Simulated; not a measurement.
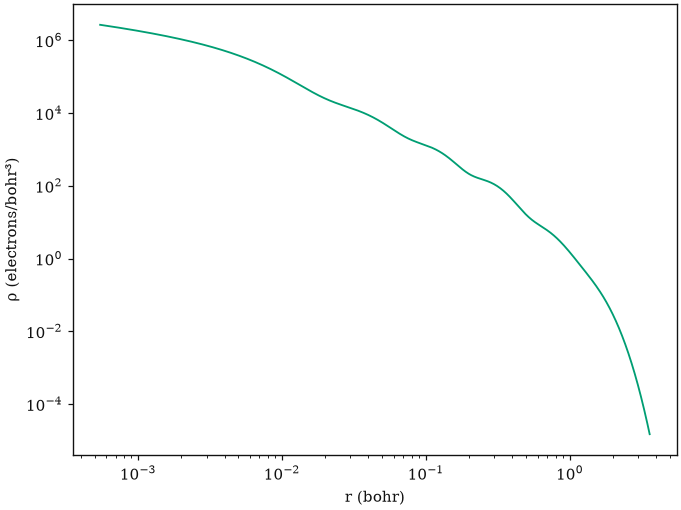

The U¹⁰⁺ ion; electrons: [Xe] 4f14 5d10 6s2 6p2 (open shells shared over both j by 2j + 1). Method: Dirac Kohn-Sham, PBE, spin-unpolarised, spherical densities, finite nucleus; computed with the in-house radial solver.

```
Z 92
configuration [Hg] 6p2
relativity Dirac
functional pbe,pbe
spin unpolarised
j_filling average
nucleus finite rms 5.8571 fm
c 137.035999084
```

The plot shows the electron density ρ(r) on a logarithmic scale.

What does the plot show?

Answer. The density falls from 2.7×10⁶ electrons/bohr³ at the inner end (r = 0.00055 bohr) to 0.001 at r = 2.76 bohr, a common measure of the size of an atom or ion. The steps in the slope mark the shells; the radial density has its minima at 0.018, 0.074 and 0.21 bohr.

The run behind this took 0.16 s of wall time on one thread (processor not recorded).
